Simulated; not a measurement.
# Calculations on CH5BClNO

Part 1: Relaxation

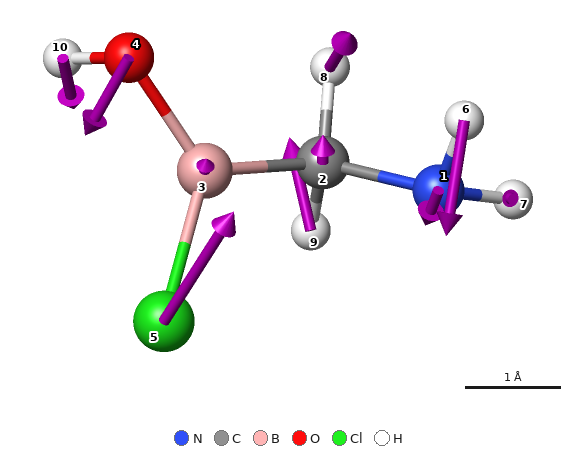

A relaxation of CH5BClNO. The starting structure is drawn; purple arrows show the displacements, at their true length. The two geometries are superimposed by the best rigid fit.

Style: ball-and-stick. Shown at a tilt.

The run was meant to prepare an end point of a later path (torsion) calculation, from a guessed geometry; whether the relaxed structure still is that end point isn't judged here.

All numbers below come from RKS CAM-B3LYP-D4/def2-SVP.

Input file:
```yaml
crystal:
  periodic: [false, false, false]
  atoms:
    - { symbol: "N", position_ang: [0.1372, 1.1711, 1.0329] }
    - { symbol: C, position_ang: [-0.5662, 0.192, 0.2076] }
    - { symbol: B, position_ang: [0.4459, -0.4326, -0.8332] }
    - { symbol: O, position_ang: [0.8607, -1.8503, -0.7732] }
    - { symbol: Cl, position_ang: [1.2968, 0.6285, -2.0988] }
    - { symbol: H, position_ang: [0.732, 0.7557, 1.694] }
    - { symbol: H, position_ang: [-0.6229, 1.6836, 1.6011] }
    - { symbol: H, position_ang: [-0.9389, -0.5885, 0.853] }
    - { symbol: H, position_ang: [-1.3899, 0.6689, -0.3273] }
    - { symbol: H, position_ang: [0.1285, -2.2796, -1.3532] }
basis:
  gaussian: { orbitals: def2-SVP }
hamiltonian:
  xc: cam_b3lyp
  dispersion: d4
relax:
  f_tol: 0.015
  max_steps: 40
```

Run as
```bash
dft run input.yaml --threads 2 --pin off --max-ram 3072MiB --backend cpu --events-out ev --progress --plain --runs-dir out
```

Question: What happened in the run?

Answer: The atom that moves furthest after the best rigid fit is Cl5 (1.66 Å). Largest moves by element: Cl 1.66 Å, H 1.23 Å, O 1.09 Å, N 0.58 Å, C 0.33 Å, B 0.19 Å. Among the contacts that change: B3–O4 1.478 → 1.343 Å, B3–Cl5 1.858 → 1.773 Å, O4–H10 1.028 → 0.965 Å, N1–H7 1.079 → 1.017 Å. Bond angles that change, for instance: B3–O4–H10 100.2° → 113.5°, N1–C2–H8 108.2° → 114.6°, C2–N1–H7 106.1° → 111.6°. Among other motions, groups turn about C2–B3 by about 100°, B3–O4 by about 85°, N1–C2 by about 25°. The energy falls by 29.1 kcal/mol in 22 accepted moves (23 points after the start). Largest force component: 3 eV/Å at the start, 0.0096 eV/Å at the end. The line search rejected the trial step at point 5 of the run, counted from 0.

Part 2: Relaxation

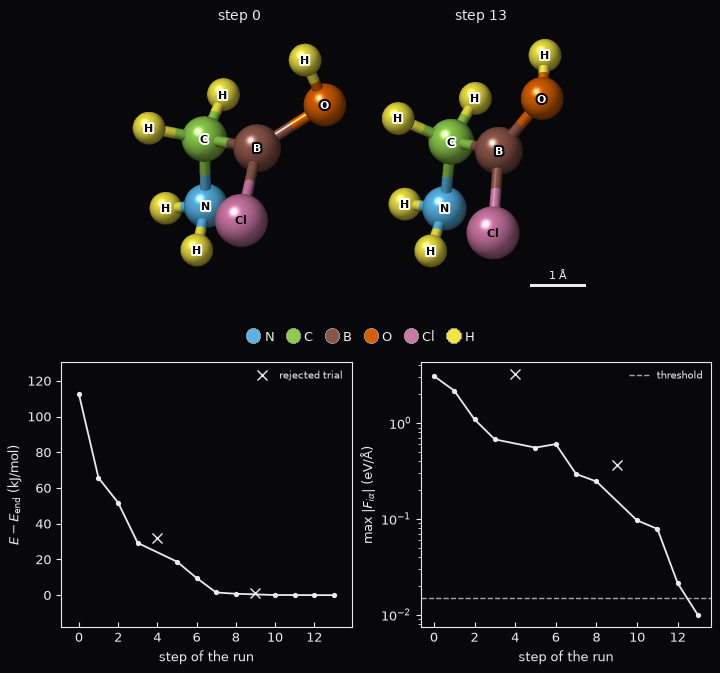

First and last geometry of a relaxation of CH5BClNO, with the history of the run. Style: ball-and-stick. Shown from a free direction.

The run was meant to prepare an end point of a later path (torsion) calculation, from a guessed geometry; whether the relaxed structure still is that end point isn't judged here.

Method: RKS CAM-B3LYP-D4/def2-SVP.

The input:
```yaml
crystal:
  periodic: [false, false, false]
  atoms:
    - { symbol: "N", position_ang: [0.1372, 1.1711, 1.0329] }
    - { symbol: C, position_ang: [-0.5662, 0.192, 0.2076] }
    - { symbol: B, position_ang: [-1.74572, 0.91143, -0.55979] }
    - { symbol: O, position_ang: [-1.74218, 1.07795, -2.02873] }
    - { symbol: Cl, position_ang: [-3.1317, 1.73281, 0.36549] }
    - { symbol: H, position_ang: [0.732, 0.7557, 1.694] }
    - { symbol: H, position_ang: [-0.6229, 1.6836, 1.6011] }
    - { symbol: H, position_ang: [0.13251, -0.20886, -0.51055] }
    - { symbol: H, position_ang: [-0.97189, -0.6075, 0.8307] }
    - { symbol: H, position_ang: [-2.20164, 0.20332, -2.31286] }
basis:
  gaussian: { orbitals: def2-SVP }
hamiltonian:
  xc: cam_b3lyp
  dispersion: d4
relax:
  f_tol: 0.015
  max_steps: 40
```

Command:
```bash
dft run input.yaml --threads 2 --pin off --max-ram 3072MiB --backend cpu --events-out ev --progress --plain --runs-dir out
```

Q: Read the history and describe the run.

A: It converged. After 11 accepted moves (13 points after the start) the energy has fallen by 112.7 kJ/mol. The largest force component goes from 3.1 to 0.0099 eV/Å. The line search rejected the trial steps at points 4, 9 of the run, counted from 0. The largest move after the best rigid fit is that of O4, 0.65 Å. Largest moves by element: O 0.65 Å, H 0.58 Å, Cl 0.37 Å, C 0.13 Å, B 0.12 Å, N 0.10 Å. Some distances before and after: B3–O4 1.478 → 1.343 Å, B3–Cl5 1.858 → 1.773 Å, O4–H10 1.028 → 0.965 Å, N1–H7 1.079 → 1.018 Å. Bond angles that change, for instance: B3–O4–H10 100.2° → 113.6°, H8–C2–H9 110.4° → 104.9°, B3–C2–H9 109.5° → 105.0°. Among other motions, groups turn about B3–O4 by about 90°, C2–B3 by about 30°. The run took 38 s on 2 threads of Arm Neoverse V2 (shared host), peak memory 0.24 GiB.

Part 3: Path

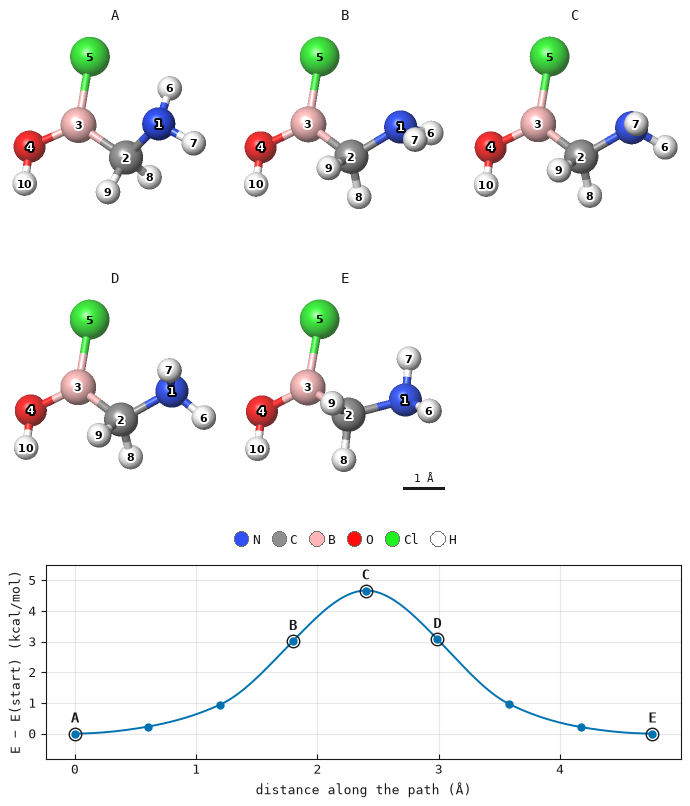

A search for the minimum-energy path of CH₅BClNO by the nudged elastic band. Images are numbered from 0 (start) to 8 (end). Frames A to E are images 0, 3, 4, 5, 8. Style: ball-and-stick. Shown at a tilt.

These are results of an electronic-structure code, RKS CAM-B3LYP-D4/def2-SVP, not measurements.

The input:
```yaml
crystal:
  periodic: [false, false, false]
  atoms:
    - { symbol: "N", position_ang: [-0.291327, 1.356844, 0.728335] }
    - { symbol: C, position_ang: [-0.382437, -0.055644, 0.406657] }
    - { symbol: B, position_ang: [0.561979, -0.493599, -0.777494] }
    - { symbol: O, position_ang: [0.261592, -1.449393, -1.671526] }
    - { symbol: Cl, position_ang: [2.171559, 0.235498, -0.923281] }
    - { symbol: H, position_ang: [0.683636, 1.639868, 0.804635] }
    - { symbol: H, position_ang: [-0.739783, 1.569008, 1.616145] }
    - { symbol: H, position_ang: [-0.125413, -0.742645, 1.24913] }
    - { symbol: H, position_ang: [-1.425986, -0.308471, 0.141471] }
    - { symbol: H, position_ang: [-0.63062, -1.802665, -1.57117] }
basis:
  gaussian: { orbitals: def2-SVP }
hamiltonian:
  xc: cam_b3lyp
  dispersion: d4
neb:
  order_check: false
  images: 7
  f_tol: 0.05
  max_iterations: 60
  initial_path: idpp
  final_atoms:
    - { symbol: "N", position_ang: [0.16258838, 0.92207176, 1.26040696] }
    - { symbol: C, position_ang: [-0.46592762, 0.02460526, 0.3081227] }
    - { symbol: B, position_ang: [0.49731576, -0.4325577, -0.8533866] }
    - { symbol: O, position_ang: [0.46499375, -1.64323386, -1.43264999] }
    - { symbol: Cl, position_ang: [1.65564654, 0.72727089, -1.52992025] }
    - { symbol: H, position_ang: [-0.522986, 1.35890536, 1.87172339] }
    - { symbol: H, position_ang: [0.65196704, 1.66923139, 0.77156451] }
    - { symbol: H, position_ang: [-0.83771563, -0.87298331, 0.83628061] }
    - { symbol: H, position_ang: [-1.36172353, 0.44665668, -0.20834355] }
    - { symbol: H, position_ang: [-0.16095868, -2.25116547, -1.02089578] }
```

Run as
```bash
dft run input.yaml --threads 2 --pin off --max-ram 3072MiB --backend cpu --events-out ev --progress --plain --runs-dir out
```

Question: Read off the barrier and say what moves.

Answer: The motion is a rotation about the N1–C2 bond by about 145°, with a turn of about 70° about C2–B3. No bond forms or breaks between the ends. Among the angles between lasting bonds that change up to the highest image: N1–C2–H8 114.6° → 111.5°, N1–C2–B3 113.5° → 116.6°. The barrier is about 4.67 kcal/mol in both directions, with image 4 at the top; the ends have the same energy. The band is converged.

The run took 2.3 min on 2 threads of Arm Neoverse V2 (shared host), peak memory 0.25 GiB.
